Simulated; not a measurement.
**CH3FS2W (SMILES [CH3][W]([F])(=[S])=[S]): density, localisation and related maps**

```json
{"atom": "C", "x (Å)": "-0.6837", "y (Å)": "-0.2671", "z (Å)": "0.5643"}
{"atom": "F", "x (Å)": "2.4593", "y (Å)": "-0.7682", "z (Å)": "-0.0303"}
{"atom": "S", "x (Å)": "0.3149", "y (Å)": "-0.4338", "z (Å)": "-2.5846"}
{"atom": "S", "x (Å)": "1.1248", "y (Å)": "2.2583", "z (Å)": "-0.5719"}
{"atom": "W", "x (Å)": "0.9613", "y (Å)": "0.1451", "z (Å)": "-0.6493"}
{"atom": "H", "x (Å)": "-0.4384", "y (Å)": "0.0490", "z (Å)": "1.5934"}
{"atom": "H", "x (Å)": "-0.8662", "y (Å)": "-1.3558", "z (Å)": "0.5382"}
{"atom": "H", "x (Å)": "-1.5985", "y (Å)": "0.2529", "z (Å)": "0.2431"}
```

Geometry: PBE0-D4/def2-SVP; core potentials replace the inner electrons of W.

Computed with isolated molecule in a Gaussian basis; Kohn-Sham density functional theory, functional PBE0.

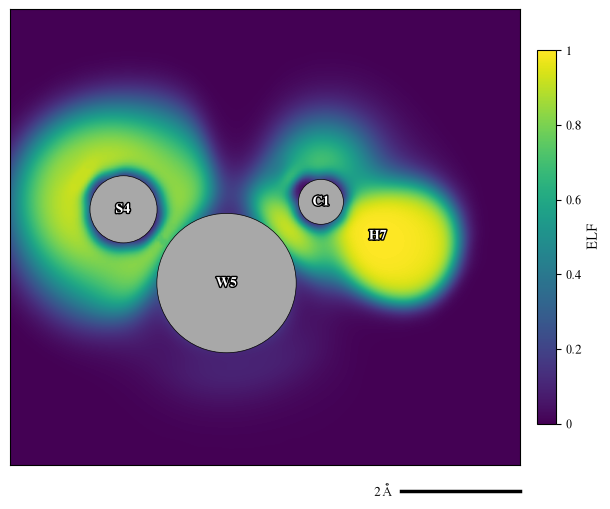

Figure 1. Electron localisation function on the plane of atoms C1, W5 and S4. Grey discs cover the atomic cores.

**Interpret the plot.**

- The plane passes through C, S, W and H nuclei.
- C–W (2.09 Å): the ELF peaks at about 0.90 in the valence shell of C, 0.7 Å from its nucleus, and is about 0.60 at the midpoint.
- W–S (2.12 Å): the ELF peaks at about 0.75 in the valence shell of S, 0.9 Å from its nucleus, and is about 0.50 at the midpoint.
- C–H (1.10 Å): the ELF climbs to about 1 towards the hydrogen, as it does in any bond to H (a covalent bond by its length).

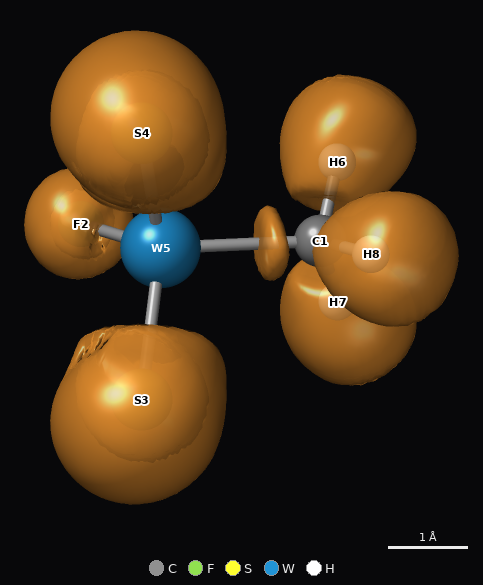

Figure 2. Isosurface of the ELF at 0.8 (orange), seen at a tilt. Only the valence region is drawn (cores and ρ < 0.01 e/Å³ removed).

**Where are the electrons localised?**

At this value the surface marks out three regions around hydrogen nuclei, one lobe of the valence shell of C pointing towards W (polar bonds), two rings or bowls of non-bonding electrons around S and one region wrapped around F (its valence shell). Along the contacts the grid gives the following. W–F (1.86 Å): the ELF peaks at about 0.80 in the valence shell of F, 0.5 Å from its nucleus, and drops to about 0.25 between the two atoms.

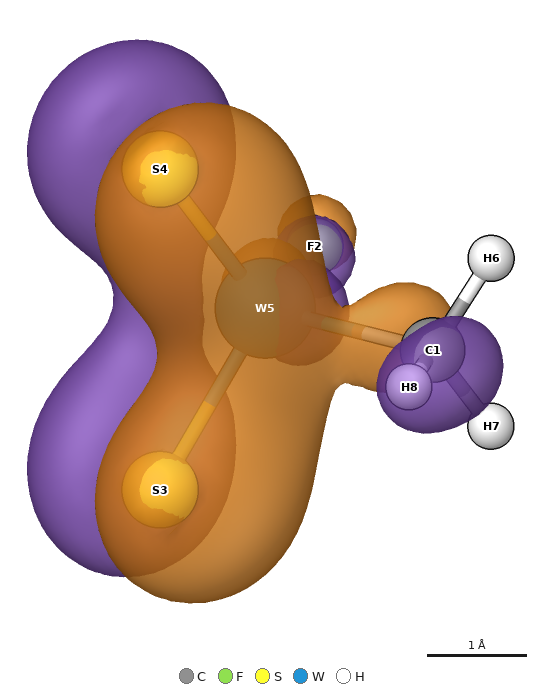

Figure 3. The HOMO−1 at ±0.1 Å⁻³ᐟ² (orange and purple are the two phases), seen at a tilt.

**What is the character of this orbital?**

It lies mainly on S4 (about 35 %), S3 (about 35 %) and W5 (about 15 %); largely a combination of lone pairs on S4 and S3. Its energy is −8.41 eV.

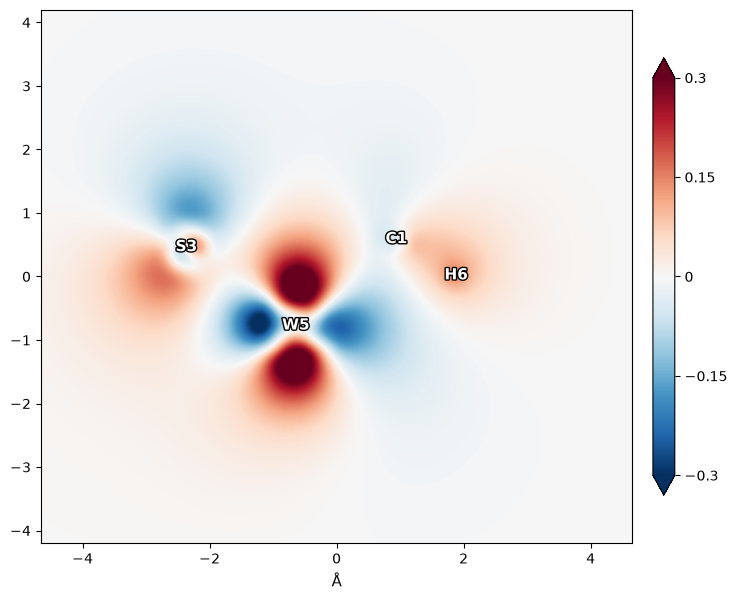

Figure 4. One frontier orbital on the plane of atoms C1, W5 and S3 (values in Å⁻³ᐟ²; the overall sign is arbitrary).

**Which orbital is it: HOMO or LUMO?**

The LUMO, at −3.07 eV. It lies mainly on W5 (about 60 %), S4 (about 15 %), S3 (about 15 %) and F2 (about 5 %).

Time and hardware: the run behind this (8 atoms in its input) needed 12 s on 2 threads of Intel Xeon Platinum 8488C (Sapphire Rapids). Command: `dft run input.yaml --threads 2 --pin off --max-ram 5220MiB --events-out events.jsonl --progress --plain --runs-dir runs`. The host was shared with other jobs. The program was a development build.
